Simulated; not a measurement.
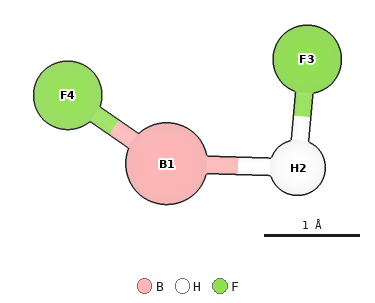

The input geometry (ball-and-stick view, seen at a tilt; atoms are numbered from 1 in the order of the input).

# Molecular dynamics, with input and output: BHF$_{2}$ (part 1 of 3)

System: BHF$_{2}$.
Method: RKS B3LYP-D4/def2-SVP.

It belongs to a series of runs on one base structure; here: dynamics from the highest image of the converged band. Figures and captions count atoms from 1; the log counts them from 0 in places.

## The input
```yaml
crystal:
  periodic: [false, false, false]
  atoms:
    - { symbol: B, position_ang: [-0.327999, 4.0e-06, 0.341632] }
    - { symbol: H, position_ang: [0.871038, 8.0e-06, 1.025979] }
    - { symbol: F, position_ang: [1.493826, -1.0e-05, 0.06542] }
    - { symbol: F, position_ang: [-0.913165, -2.0e-06, -0.78423] }
basis:
  gaussian: { orbitals: def2-SVP }
hamiltonian:
  xc: b3lyp
  dispersion: d4
md:
  timestep: 0.5
  n_steps: 200
  ensemble: nve
  temperature: 300.0
  initial_velocities: maxwell_boltzmann
  seed: 7336
```

Launch command:
```bash
dft run input.yaml --threads 1 --pin off --max-ram 2048MiB --backend cpu --events-out ev --progress --plain --runs-dir out
```

## The program's output
```
Engine: dft, aarch64-unknown-linux-gnu
Functional definition: B3LYP
  parameter a0 = 0.2
  parameter ax = 0.72
  parameter ac = 0.81
  exchange = (1 - a0 - ax)*slater_x + ax*b88_x + a0*exact_x
  correlation = (1 - ac)*vwn_rpa_c + ac*lyp_c
504 factors; integrals over basis functions are off by at most 3.4e-4 eV
mean field evaluation 1: about -6118.0073 eV, gradient 3.6e1 eV
mean field evaluation 2: about -6109.9418 eV, gradient 7.9e1 eV
mean field evaluation 4: about -6120.0436 eV, gradient 3.9e0 eV
mean field evaluation 8: about -6120.0650 eV, gradient 1.4e-2 eV
mean field -6120.06503403 eV, -224.9082416716 hartree, gradient 4.7e-5 eV, S^2 0.000000; 0 other end points of the search recorded, 0 dependent functions left out
the calculation of the forces begins
reference -6120.06519822 eV, -224.9082477055 hartree; 12, 12 occupied and 35, 35 virtual orbitals, 504 factors
md step     0: t =     0.00 fs  T =   300.0 K  F+E_penalty+E_count = -6120.11455813 eV  E_kin = 0.077556 eV  conserved = -6120.03700213 eV  (23 SCF iters)
these checks for a lower state are left out or cut short: starts, cluster_reference, orbital_swaps, neighbouring_geometries, increment
504 factors; integrals over basis functions are off by at most 3.3e-4 eV
mean field evaluation 16: about -6120.0672 eV, gradient 1.7e-3 eV
mean field -6120.06529826 eV, -224.9082513817 hartree, gradient 1.7e-5 eV, S^2 0.000000; 0 other end points of the search recorded, 0 dependent functions left out
the calculation of the forces begins
reference -6120.06546251 eV, -224.9082574180 hartree; 12, 12 occupied and 35, 35 virtual orbitals, 504 factors
md step     1: t =     0.50 fs  T =   301.1 K  F+E_penalty+E_count = -6120.11484261 eV  E_kin = 0.077843 eV  conserved = -6120.03699983 eV  (28 SCF iters)
[... from here on the SCF iterations and repeated set-up lines of each step are left out, up to the last step ...]
md step     2: t =     1.00 fs  T =   303.7 K  F+E_penalty+E_count = -6120.11549533 eV  E_kin = 0.078503 eV  conserved = -6120.03699257 eV  (28 SCF iters)
md step     3: t =     1.50 fs  T =   308.1 K  F+E_penalty+E_count = -6120.11663982 eV  E_kin = 0.079658 eV  conserved = -6120.03698137 eV  (28 SCF iters)
md step     4: t =     2.00 fs  T =   315.2 K  F+E_penalty+E_count = -6120.11846433 eV  E_kin = 0.081497 eV  conserved = -6120.03696760 eV  (27 SCF iters)
md step     5: t =     2.50 fs  T =   325.9 K  F+E_penalty+E_count = -6120.12120127 eV  E_kin = 0.084248 eV  conserved = -6120.03695287 eV  (28 SCF iters)
md step     6: t =     3.00 fs  T =   341.0 K  F+E_penalty+E_count = -6120.12510182 eV  E_kin = 0.088162 eV  conserved = -6120.03693957 eV  (27 SCF iters)
md step     7: t =     3.50 fs  T =   361.6 K  F+E_penalty+E_count = -6120.13040380 eV  E_kin = 0.093474 eV  conserved = -6120.03693017 eV  (28 SCF iters)
md step     8: t =     4.00 fs  T =   388.2 K  F+E_penalty+E_count = -6120.13729494 eV  E_kin = 0.100367 eV  conserved = -6120.03692770 eV  (27 SCF iters)
md step     9: t =     4.50 fs  T =   421.4 K  F+E_penalty+E_count = -6120.14587051 eV  E_kin = 0.108935 eV  conserved = -6120.03693547 eV  (27 SCF iters)
md step    10: t =     5.00 fs  T =   460.8 K  F+E_penalty+E_count = -6120.15608983 eV  E_kin = 0.119131 eV  conserved = -6120.03695836 eV  (28 SCF iters, 3 dispersion substeps)
md step    11: t =     5.50 fs  T =   505.7 K  F+E_penalty+E_count = -6120.16773434 eV  E_kin = 0.130738 eV  conserved = -6120.03699638 eV  (27 SCF iters, 3 dispersion substeps)
md step    12: t =     6.00 fs  T =   554.5 K  F+E_penalty+E_count = -6120.18038668 eV  E_kin = 0.143339 eV  conserved = -6120.03704755 eV  (27 SCF iters, 3 dispersion substeps)
md step    13: t =     6.50 fs  T =   604.8 K  F+E_penalty+E_count = -6120.19344875 eV  E_kin = 0.156345 eV  conserved = -6120.03710363 eV  (26 SCF iters, 3 dispersion substeps)
md step    14: t =     7.00 fs  T =   654.1 K  F+E_penalty+E_count = -6120.20625032 eV  E_kin = 0.169102 eV  conserved = -6120.03714810 eV  (27 SCF iters, 3 dispersion substeps)
md step    15: t =     7.50 fs  T =   700.7 K  F+E_penalty+E_count = -6120.21830696 eV  E_kin = 0.181148 eV  conserved = -6120.03715846 eV  (26 SCF iters, 3 dispersion substeps)
md step    16: t =     8.00 fs  T =   744.9 K  F+E_penalty+E_count = -6120.22968955 eV  E_kin = 0.192572 eV  conserved = -6120.03711754 eV  (26 SCF iters, 3 dispersion substeps)
md step    17: t =     8.50 fs  T =   790.0 K  F+E_penalty+E_count = -6120.24127165 eV  E_kin = 0.204240 eV  conserved = -6120.03703128 eV  (22 SCF iters, 3 dispersion substeps)
md step    18: t =     9.00 fs  T =   841.8 K  F+E_penalty+E_count = -6120.25456592 eV  E_kin = 0.217626 eV  conserved = -6120.03694004 eV  (26 SCF iters, 3 dispersion substeps)
md step    19: t =     9.50 fs  T =   905.7 K  F+E_penalty+E_count = -6120.27105268 eV  E_kin = 0.234147 eV  conserved = -6120.03690584 eV  (25 SCF iters, 3 dispersion substeps)
md step    20: t =    10.00 fs  T =   983.6 K  F+E_penalty+E_count = -6120.29124592 eV  E_kin = 0.254272 eV  conserved = -6120.03697431 eV  (26 SCF iters, 3 dispersion substeps)
md step    21: t =    10.50 fs  T =  1071.2 K  F+E_penalty+E_count = -6120.31405664 eV  E_kin = 0.276920 eV  conserved = -6120.03713639 eV  (26 SCF iters, 3 dispersion substeps)
md step    22: t =    11.00 fs  T =  1159.1 K  F+E_penalty+E_count = -6120.33697709 eV  E_kin = 0.299650 eV  conserved = -6120.03732675 eV  (26 SCF iters, 3 dispersion substeps)
md step    23: t =    11.50 fs  T =  1236.4 K  F+E_penalty+E_count = -6120.35708915 eV  E_kin = 0.319626 eV  conserved = -6120.03746267 eV  (26 SCF iters, 3 dispersion substeps)
md step    24: t =    12.00 fs  T =  1295.2 K  F+E_penalty+E_count = -6120.37232226 eV  E_kin = 0.334831 eV  conserved = -6120.03749130 eV  (26 SCF iters, 3 dispersion substeps)
md step    25: t =    12.50 fs  T =  1334.0 K  F+E_penalty+E_count = -6120.38226982 eV  E_kin = 0.344860 eV  conserved = -6120.03741000 eV  (26 SCF iters, 3 dispersion substeps)
md step    26: t =    13.00 fs  T =  1357.7 K  F+E_penalty+E_count = -6120.38824412 eV  E_kin = 0.350987 eV  conserved = -6120.03725696 eV  (26 SCF iters, 3 dispersion substeps)
md step    27: t =    13.50 fs  T =  1375.5 K  F+E_penalty+E_count = -6120.39269291 eV  E_kin = 0.355604 eV  conserved = -6120.03708857 eV  (26 SCF iters, 3 dispersion substeps)
md step    28: t =    14.00 fs  T =  1397.8 K  F+E_penalty+E_count = -6120.39831005 eV  E_kin = 0.361349 eV  conserved = -6120.03696058 eV  (26 SCF iters, 3 dispersion substeps)
md step    29: t =    14.50 fs  T =  1432.1 K  F+E_penalty+E_count = -6120.40714299 eV  E_kin = 0.370226 eV  conserved = -6120.03691655 eV  (26 SCF iters, 3 dispersion substeps)
md step    30: t =    15.00 fs  T =  1481.2 K  F+E_penalty+E_count = -6120.41989646 eV  E_kin = 0.382917 eV  conserved = -6120.03697973 eV  (26 SCF iters, 3 dispersion substeps)
md step    31: t =    15.50 fs  T =  1541.2 K  F+E_penalty+E_count = -6120.43557577 eV  E_kin = 0.398432 eV  conserved = -6120.03714356 eV  (26 SCF iters, 3 dispersion substeps)
md step    32: t =    16.00 fs  T =  1602.4 K  F+E_penalty+E_count = -6120.45162240 eV  E_kin = 0.414262 eV  conserved = -6120.03736058 eV  (26 SCF iters, 3 dispersion substeps)
md step    33: t =    16.50 fs  T =  1652.3 K  F+E_penalty+E_count = -6120.46469880 eV  E_kin = 0.427160 eV  conserved = -6120.03753868 eV  (26 SCF iters, 3 dispersion substeps)
md step    34: t =    17.00 fs  T =  1681.0 K  F+E_penalty+E_count = -6120.47213082 eV  E_kin = 0.434564 eV  conserved = -6120.03756693 eV  (23 SCF iters, 3 dispersion substeps)
md step    35: t =    17.50 fs  T =  1687.2 K  F+E_penalty+E_count = -6120.47357032 eV  E_kin = 0.436187 eV  conserved = -6120.03738351 eV  (26 SCF iters, 3 dispersion substeps)
md step    36: t =    18.00 fs  T =  1681.8 K  F+E_penalty+E_count = -6120.47183508 eV  E_kin = 0.434777 eV  conserved = -6120.03705784 eV  (26 SCF iters, 3 dispersion substeps)
md step    37: t =    18.50 fs  T =  1682.6 K  F+E_penalty+E_count = -6120.47177951 eV  E_kin = 0.434986 eV  conserved = -6120.03679385 eV  (26 SCF iters, 3 dispersion substeps)
md step    38: t =    19.00 fs  T =  1703.9 K  F+E_penalty+E_count = -6120.47727134 eV  E_kin = 0.440483 eV  conserved = -6120.03678836 eV  (26 SCF iters, 3 dispersion substeps)
md step    39: t =    19.50 fs  T =  1745.7 K  F+E_penalty+E_count = -6120.48835800 eV  E_kin = 0.451306 eV  conserved = -6120.03705213 eV  (26 SCF iters, 3 dispersion substeps)
md step    40: t =    20.00 fs  T =  1793.8 K  F+E_penalty+E_count = -6120.50113711 eV  E_kin = 0.463742 eV  conserved = -6120.03739525 eV  (26 SCF iters, 3 dispersion substeps)
md step    41: t =    20.50 fs  T =  1829.4 K  F+E_penalty+E_count = -6120.51052476 eV  E_kin = 0.472928 eV  conserved = -6120.03759663 eV  (25 SCF iters, 3 dispersion substeps)
md step    42: t =    21.00 fs  T =  1841.1 K  F+E_penalty+E_count = -6120.51353579 eV  E_kin = 0.475972 eV  conserved = -6120.03756429 eV  (25 SCF iters, 3 dispersion substeps)
md step    43: t =    21.50 fs  T =  1831.1 K  F+E_penalty+E_count = -6120.51073174 eV  E_kin = 0.473379 eV  conserved = -6120.03735265 eV  (25 SCF iters, 3 dispersion substeps)
md step    44: t =    22.00 fs  T =  1811.8 K  F+E_penalty+E_count = -6120.50546322 eV  E_kin = 0.468378 eV  conserved = -6120.03708566 eV  (25 SCF iters, 3 dispersion substeps)
md step    45: t =    22.50 fs  T =  1799.1 K  F+E_penalty+E_count = -6120.50197772 eV  E_kin = 0.465097 eV  conserved = -6120.03688040 eV  (25 SCF iters, 3 dispersion substeps)
md step    46: t =    23.00 fs  T =  1805.4 K  F+E_penalty+E_count = -6120.50355468 eV  E_kin = 0.466743 eV  conserved = -6120.03681208 eV  (25 SCF iters, 3 dispersion substeps)
md step    47: t =    23.50 fs  T =  1834.9 K  F+E_penalty+E_count = -6120.51127597 eV  E_kin = 0.474370 eV  conserved = -6120.03690598 eV  (25 SCF iters, 3 dispersion substeps)
md step    48: t =    24.00 fs  T =  1881.8 K  F+E_penalty+E_count = -6120.52361179 eV  E_kin = 0.486476 eV  conserved = -6120.03713586 eV  (25 SCF iters, 3 dispersion substeps)
md step    49: t =    24.50 fs  T =  1931.9 K  F+E_penalty+E_count = -6120.53686716 eV  E_kin = 0.499447 eV  conserved = -6120.03742061 eV  (25 SCF iters, 3 dispersion substeps)
md step    50: t =    25.00 fs  T =  1968.5 K  F+E_penalty+E_count = -6120.54651652 eV  E_kin = 0.508886 eV  conserved = -6120.03763059 eV  (25 SCF iters, 3 dispersion substeps)
md step    51: t =    25.50 fs  T =  1979.1 K  F+E_penalty+E_count = -6120.54925855 eV  E_kin = 0.511628 eV  conserved = -6120.03763054 eV  (25 SCF iters, 3 dispersion substeps)
md step    52: t =    26.00 fs  T =  1963.8 K  F+E_penalty+E_count = -6120.54505969 eV  E_kin = 0.507687 eV  conserved = -6120.03737230 eV  (25 SCF iters, 3 dispersion substeps)
md step    53: t =    26.50 fs  T =  1937.2 K  F+E_penalty+E_count = -6120.53777962 eV  E_kin = 0.500796 eV  conserved = -6120.03698360 eV  (22 SCF iters, 3 dispersion substeps)
md step    54: t =    27.00 fs  T =  1920.3 K  F+E_penalty+E_count = -6120.53317206 eV  E_kin = 0.496443 eV  conserved = -6120.03672896 eV  (25 SCF iters, 3 dispersion substeps)
md step    55: t =    27.50 fs  T =  1927.0 K  F+E_penalty+E_count = -6120.53497346 eV  E_kin = 0.498171 eV  conserved = -6120.03680224 eV  (24 SCF iters, 3 dispersion substeps)
md step    56: t =    28.00 fs  T =  1953.3 K  F+E_penalty+E_count = -6120.54209721 eV  E_kin = 0.504956 eV  conserved = -6120.03714154 eV  (25 SCF iters, 3 dispersion substeps)
md step    57: t =    28.50 fs  T =  1980.6 K  F+E_penalty+E_count = -6120.54952597 eV  E_kin = 0.512036 eV  conserved = -6120.03748971 eV  (25 SCF iters, 3 dispersion substeps)
md step    58: t =    29.00 fs  T =  1989.9 K  F+E_penalty+E_count = -6120.55205850 eV  E_kin = 0.514433 eV  conserved = -6120.03762540 eV  (25 SCF iters, 3 dispersion substeps)
md step    59: t =    29.50 fs  T =  1973.3 K  F+E_penalty+E_count = -6120.54764107 eV  E_kin = 0.510135 eV  conserved = -6120.03750588 eV  (25 SCF iters, 3 dispersion substeps)
md step    60: t =    30.00 fs  T =  1937.5 K  F+E_penalty+E_count = -6120.53812199 eV  E_kin = 0.500888 eV  conserved = -6120.03723400 eV  (25 SCF iters, 3 dispersion substeps)
md step    61: t =    30.50 fs  T =  1898.5 K  F+E_penalty+E_count = -6120.52776027 eV  E_kin = 0.490805 eV  conserved = -6120.03695501 eV  (25 SCF iters, 3 dispersion substeps)
md step    62: t =    31.00 fs  T =  1872.9 K  F+E_penalty+E_count = -6120.52097694 eV  E_kin = 0.484193 eV  conserved = -6120.03678365 eV  (25 SCF iters, 3 dispersion substeps)
md step    63: t =    31.50 fs  T =  1871.1 K  F+E_penalty+E_count = -6120.52050640 eV  E_kin = 0.483727 eV  conserved = -6120.03677956 eV  (25 SCF iters, 3 dispersion substeps)
md step    64: t =    32.00 fs  T =  1893.3 K  F+E_penalty+E_count = -6120.52641012 eV  E_kin = 0.489465 eV  conserved = -6120.03694550 eV  (25 SCF iters, 3 dispersion substeps)
md step    65: t =    32.50 fs  T =  1929.5 K  F+E_penalty+E_count = -6120.53603548 eV  E_kin = 0.498809 eV  conserved = -6120.03722659 eV  (26 SCF iters, 3 dispersion substeps)
md step    66: t =    33.00 fs  T =  1962.8 K  F+E_penalty+E_count = -6120.54493374 eV  E_kin = 0.507424 eV  conserved = -6120.03750981 eV  (25 SCF iters, 3 dispersion substeps)
md step    67: t =    33.50 fs  T =  1976.8 K  F+E_penalty+E_count = -6120.54869055 eV  E_kin = 0.511045 eV  conserved = -6120.03764575 eV  (25 SCF iters, 3 dispersion substeps)
md step    68: t =    34.00 fs  T =  1964.0 K  F+E_penalty+E_count = -6120.54524769 eV  E_kin = 0.507727 eV  conserved = -6120.03752047 eV  (25 SCF iters, 3 dispersion substeps)
md step    69: t =    34.50 fs  T =  1931.7 K  F+E_penalty+E_count = -6120.53656051 eV  E_kin = 0.499395 eV  conserved = -6120.03716517 eV  (25 SCF iters, 3 dispersion substeps)
md step    70: t =    35.00 fs  T =  1900.0 K  F+E_penalty+E_count = -6120.52799733 eV  E_kin = 0.491195 eV  conserved = -6120.03680192 eV  (25 SCF iters, 3 dispersion substeps)
md step    71: t =    35.50 fs  T =  1888.7 K  F+E_penalty+E_count = -6120.52497080 eV  E_kin = 0.488266 eV  conserved = -6120.03670488 eV  (22 SCF iters, 3 dispersion substeps)
md step    72: t =    36.00 fs  T =  1903.0 K  F+E_penalty+E_count = -6120.52892276 eV  E_kin = 0.491969 eV  conserved = -6120.03695382 eV  (25 SCF iters, 3 dispersion substeps)
md step    73: t =    36.50 fs  T =  1929.5 K  F+E_penalty+E_count = -6120.53617023 eV  E_kin = 0.498816 eV  conserved = -6120.03735402 eV  (26 SCF iters, 3 dispersion substeps)
md step    74: t =    37.00 fs  T =  1946.1 K  F+E_penalty+E_count = -6120.54072784 eV  E_kin = 0.503103 eV  conserved = -6120.03762473 eV  (26 SCF iters, 3 dispersion substeps)
md step    75: t =    37.50 fs  T =  1937.3 K  F+E_penalty+E_count = -6120.53846841 eV  E_kin = 0.500843 eV  conserved = -6120.03762505 eV  (26 SCF iters, 3 dispersion substeps)
md step    76: t =    38.00 fs  T =  1902.9 K  F+E_penalty+E_count = -6120.52933754 eV  E_kin = 0.491935 eV  conserved = -6120.03740276 eV  (26 SCF iters, 3 dispersion substeps)
md step    77: t =    38.50 fs  T =  1855.4 K  F+E_penalty+E_count = -6120.51675306 eV  E_kin = 0.479652 eV  conserved = -6120.03710144 eV  (26 SCF iters, 3 dispersion substeps)
md step    78: t =    39.00 fs  T =  1812.5 K  F+E_penalty+E_count = -6120.50543977 eV  E_kin = 0.468579 eV  conserved = -6120.03686111 eV  (26 SCF iters, 3 dispersion substeps)
md step    79: t =    39.50 fs  T =  1788.8 K  F+E_penalty+E_count = -6120.49921300 eV  E_kin = 0.462442 eV  conserved = -6120.03677058 eV  (27 SCF iters, 3 dispersion substeps)
md step    80: t =    40.00 fs  T =  1789.7 K  F+E_penalty+E_count = -6120.49952172 eV  E_kin = 0.462663 eV  conserved = -6120.03685896 eV  (26 SCF iters, 3 dispersion substeps)
md step    81: t =    40.50 fs  T =  1809.8 K  F+E_penalty+E_count = -6120.50496242 eV  E_kin = 0.467866 eV  conserved = -6120.03709649 eV  (26 SCF iters, 3 dispersion substeps)
md step    82: t =    41.00 fs  T =  1835.0 K  F+E_penalty+E_count = -6120.51178582 eV  E_kin = 0.474388 eV  conserved = -6120.03739751 eV  (26 SCF iters, 3 dispersion substeps)
md step    83: t =    41.50 fs  T =  1848.0 K  F+E_penalty+E_count = -6120.51536313 eV  E_kin = 0.477753 eV  conserved = -6120.03761059 eV  (26 SCF iters, 3 dispersion substeps)
md step    84: t =    42.00 fs  T =  1836.9 K  F+E_penalty+E_count = -6120.51246418 eV  E_kin = 0.474868 eV  conserved = -6120.03759592 eV  (26 SCF iters, 3 dispersion substeps)
md step    85: t =    42.50 fs  T =  1803.0 K  F+E_penalty+E_count = -6120.50341050 eV  E_kin = 0.466101 eV  conserved = -6120.03730988 eV  (26 SCF iters, 3 dispersion substeps)
md step    86: t =    43.00 fs  T =  1762.7 K  F+E_penalty+E_count = -6120.49260687 eV  E_kin = 0.455704 eV  conserved = -6120.03690302 eV  (26 SCF iters, 3 dispersion substeps)
md step    87: t =    43.50 fs  T =  1738.8 K  F+E_penalty+E_count = -6120.48617471 eV  E_kin = 0.449511 eV  conserved = -6120.03666357 eV  (26 SCF iters, 3 dispersion substeps)
md step    88: t =    44.00 fs  T =  1744.1 K  F+E_penalty+E_count = -6120.48767542 eV  E_kin = 0.450894 eV  conserved = -6120.03678178 eV  (22 SCF iters, 3 dispersion substeps)
md step    89: t =    44.50 fs  T =  1772.3 K  F+E_penalty+E_count = -6120.49534843 eV  E_kin = 0.458185 eV  conserved = -6120.03716355 eV  (25 SCF iters, 3 dispersion substeps)
md step    90: t =    45.00 fs  T =  1802.4 K  F+E_penalty+E_count = -6120.50347245 eV  E_kin = 0.465948 eV  conserved = -6120.03752424 eV  (25 SCF iters, 3 dispersion substeps)
md step    91: t =    45.50 fs  T =  1813.8 K  F+E_penalty+E_count = -6120.50654074 eV  E_kin = 0.468897 eV  conserved = -6120.03764408 eV  (25 SCF iters, 3 dispersion substeps)
md step    92: t =    46.00 fs  T =  1799.1 K  F+E_penalty+E_count = -6120.50261608 eV  E_kin = 0.465115 eV  conserved = -6120.03750072 eV  (25 SCF iters, 3 dispersion substeps)
md step    93: t =    46.50 fs  T =  1766.2 K  F+E_penalty+E_count = -6120.49380859 eV  E_kin = 0.456592 eV  conserved = -6120.03721636 eV  (25 SCF iters, 3 dispersion substeps)
md step    94: t =    47.00 fs  T =  1731.2 K  F+E_penalty+E_count = -6120.48450008 eV  E_kin = 0.447557 eV  conserved = -6120.03694351 eV  (26 SCF iters, 3 dispersion substeps)
md step    95: t =    47.50 fs  T =  1710.4 K  F+E_penalty+E_count = -6120.47896882 eV  E_kin = 0.442174 eV  conserved = -6120.03679491 eV  (26 SCF iters, 3 dispersion substeps)
md step    96: t =    48.00 fs  T =  1712.6 K  F+E_penalty+E_count = -6120.47956160 eV  E_kin = 0.442739 eV  conserved = -6120.03682301 eV  (26 SCF iters, 3 dispersion substeps)
md step    97: t =    48.50 fs  T =  1736.0 K  F+E_penalty+E_count = -6120.48582052 eV  E_kin = 0.448801 eV  conserved = -6120.03701993 eV  (26 SCF iters, 3 dispersion substeps)
md step    98: t =    49.00 fs  T =  1768.9 K  F+E_penalty+E_count = -6120.49461691 eV  E_kin = 0.457300 eV  conserved = -6120.03731685 eV  (26 SCF iters, 3 dispersion substeps)
md step    99: t =    49.50 fs  T =  1793.7 K  F+E_penalty+E_count = -6120.50129451 eV  E_kin = 0.463709 eV  conserved = -6120.03758601 eV  (26 SCF iters, 3 dispersion substeps)
md step   100: t =    50.00 fs  T =  1795.0 K  F+E_penalty+E_count = -6120.50172309 eV  E_kin = 0.464051 eV  conserved = -6120.03767180 eV  (26 SCF iters, 3 dispersion substeps)
md step   101: t =    50.50 fs  T =  1768.6 K  F+E_penalty+E_count = -6120.49468891 eV  E_kin = 0.457212 eV  conserved = -6120.03747732 eV  (26 SCF iters, 3 dispersion substeps)
md step   102: t =    51.00 fs  T =  1725.9 K  F+E_penalty+E_count = -6120.48325271 eV  E_kin = 0.446179 eV  conserved = -6120.03707398 eV  (26 SCF iters, 3 dispersion substeps)
md step   103: t =    51.50 fs  T =  1689.5 K  F+E_penalty+E_count = -6120.47349214 eV  E_kin = 0.436762 eV  conserved = -6120.03673047 eV  (26 SCF iters, 3 dispersion substeps)
md step   104: t =    52.00 fs  T =  1678.2 K  F+E_penalty+E_count = -6120.47054129 eV  E_kin = 0.433837 eV  conserved = -6120.03670460 eV  (26 SCF iters, 3 dispersion substeps)
md step   105: t =    52.50 fs  T =  1693.4 K  F+E_penalty+E_count = -6120.47478354 eV  E_kin = 0.437771 eV  conserved = -6120.03701242 eV  (26 SCF iters, 3 dispersion substeps)
```

Cost: the B3LYP-D4/def2-SVP dynamics run behind this (4 atoms in its input) needed 2.5 min on one thread of Arm Neoverse V1, with a peak memory of 0.089 GiB. The host was shared, and the program was a development build.
